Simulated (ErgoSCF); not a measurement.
# [NH2]− (SMILES [NH2-]), run twice

Wanted: the vertical excitations of [NH2]−, Slater/6-31G** (spherical functions).

The calculation is run with ErgoSCF 3.8.

7 further runs of the same task are left out: 1 that didn't finish, 6 set aside as unsound or not needed.

## Step 1: Starting point

[NH2]−: 3 atoms, total charge -1, spin state singlet. As SMILES, `[NH2-]`. The shape is that of a PBE0-D4/def2-TZVPD optimisation.

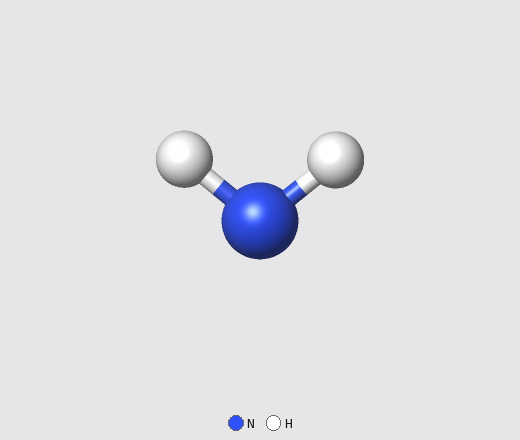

Viewed from a chosen angle; nitrogen blue, hydrogen white.

## Step 2: The input as first written

The input, mol.xyz:

```xyz
3

N      0.342200    -0.203000     0.168700
H      0.125500     0.801200     0.156000
H     -0.467700    -0.598200    -0.324700
```

The run is started by

```
$ ergo -m mol.xyz -e 'set_nthreads(1)' -e 'tmpdir = "."' -e 'basis = "6-31Gss"' -e 'scf.max_number_of_iterations = 77' -e 'scf.convergence_threshold = 1e-06' -e 'scf.output_mulliken_pop = 1' -e 'XC.sparse_mode = 0' -e 'scf.use_diagonalization = 1' -e 'lr.max_iterations = 30' -e 'charge = -1' -e 'get_excited_state "M06-2X" 6'
```

The program printed:

```text
INMA ERGO version 3.8
INMA  basis := 6-31Gss
INMA Basis really set to 6-31Gss
INMA  max_number_of_iterations := 77
INMA  convergence_threshold := 1e-06
INMA  output_mulliken_pop := 1
INMA  sparse_mode := 0
INMA  use_diagonalization := 1
INMA  max_iterations := 30
INMA  charge := -1
INMA running M06-2X
ERMA error in dft_setfunc
ERMA es_run failed
```

On the terminal:

```text
line 1: get_excited_state failed
line 1: Aborted.
```

Wall time 0.57 s (1 thread of Arm Neoverse N1, shared host).

## Step 3: Diagnosis

The program refused the input.

The log says `line 1: get_excited_state failed`. Cause: the input names a functional that the program doesn't know. To mend it: functional Slater in place of M06-2X.

## Step 4: Try two

The input, input.xyz:

```xyz
3

N      0.342200    -0.203000     0.168700
H      0.125500     0.801200     0.156000
H     -0.467700    -0.598200    -0.324700
```

The run is started by

```
$ ergo -m input.xyz -e 'set_nthreads("env")' -e 'charge = -1' -e 'scf.max_number_of_iterations = 100' -e 'scf.use_diagonalization = 1' -e 'basis = "6-31Gss"' -e 'XC.sparse_mode = 0' -e 'lr.max_iterations = 30' -e 'scf.output_mulliken_pop = 1' -e 'scf.convergence_threshold = 1e-06' -e 'tmpdir = "."' -e 'get_excited_state "Slater" 6'
```

The program printed:

```text
[...]
INSC SCF_general constructor, number of basis functions: 24
[...]
INSC Energy   1 =        -18.72368274880
[...]
INDE E_LUMO =          0.39569644977
[...]
INSC Energy  13 =        -54.74406000407  ( diff     -0.000000000005286 )
[...]
RESC CONVERGED after  13 iterations.
RESC FINAL ENERGY:        -54.74406000407
[...]
INSC SCF: dipole_moment_x [atomic units] =      -0.90199303
INSC SCF: dipole_moment_y [atomic units] =       0.53509219
INSC SCF: dipole_moment_z [atomic units] =      -0.44466389
[...]
```

Standard output:

```text
Step  1: ssize:  12 |r|=     0.108648 shift=  0.147655
Step  2: ssize:  24 |r|=    0.0113108 shift=  0.145132
Step  3: ssize:  36 |r|=   0.00100113 shift=  0.232393
Step  4: ssize:  44 |r|=    0.0037771 shift=  0.506110
STATE 1 TRANSITION MOMENT:             -0.13329 ENERGY             3.948352 eV
STATE 2 TRANSITION MOMENT:         -1.93017e-05 ENERGY             5.976286 eV
STATE 3 TRANSITION MOMENT:            -0.630298 ENERGY             6.323720 eV
STATE 4 TRANSITION MOMENT:             0.245569 ENERGY             8.664768 eV
STATE 5 TRANSITION MOMENT:            -0.504319 ENERGY            10.873328 eV
STATE 6 TRANSITION MOMENT:             0.732557 ENERGY            13.771827 eV
STATE 1 TRANSITION MOMENT:           -0.0257349 ENERGY             3.948352 eV
STATE 2 TRANSITION MOMENT:         -6.32691e-07 ENERGY             5.976286 eV
STATE 3 TRANSITION MOMENT:              0.37391 ENERGY             6.323720 eV
STATE 4 TRANSITION MOMENT:             0.579348 ENERGY             8.664768 eV
STATE 5 TRANSITION MOMENT:             -1.18972 ENERGY            10.873328 eV
STATE 6 TRANSITION MOMENT:            -0.434554 ENERGY            13.771827 eV
STATE 1 TRANSITION MOMENT:             0.239417 ENERGY             3.948352 eV
STATE 2 TRANSITION MOMENT:          8.01886e-07 ENERGY             5.976286 eV
STATE 3 TRANSITION MOMENT:            -0.310731 ENERGY             6.323720 eV
STATE 4 TRANSITION MOMENT:             0.199001 ENERGY             8.664768 eV
STATE 5 TRANSITION MOMENT:            -0.408674 ENERGY            10.873328 eV
STATE 6 TRANSITION MOMENT:             0.361142 ENERGY            13.771827 eV
Eigenvalue  1:     0.145099241 Tran.Mom.:     0.275225702
Eigenvalue  2:     0.219624457 Tran.Mom.:  1.93286604e-05
Eigenvalue  3:     0.232392413 Tran.Mom.:     0.796013797
Eigenvalue  4:     0.318424355 Tran.Mom.:     0.659962309
Eigenvalue  5:     0.399587445 Tran.Mom.:      1.35528224
Eigenvalue  6:     0.506105304 Tran.Mom.:     0.925148549
```

Wall time 2.3 s (1 thread of Arm Neoverse N1, shared host).

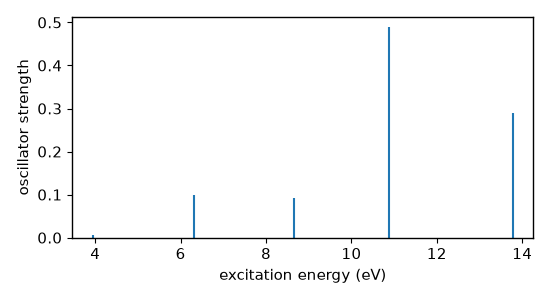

Vertical excitations as sticks.

The roots found:

```tsv
excited state	energy (eV)	strength
1	3.948	0.0073
2	5.976	0.0000
3	6.324	0.0982
4	8.665	0.0925
5	10.873	0.4893
6	13.772	0.2888
```

## Step 5: Results

At Slater/6-31G** (spherical functions):

| quantity | value |
| --- | --- |
| total energy | -54.74406 Eh |
| lowest excitation energy | 3.95 eV |

The brightest of the 6 transitions from the ground state lies at 10.87 eV (114 nm, f = 0.489); the lowest, at 3.95 eV, has f = 0.007. For an anion, states without diffuse functions may be basis-held continuum. Mulliken charges run from -1.03 on N1 to +0.02 on H2.
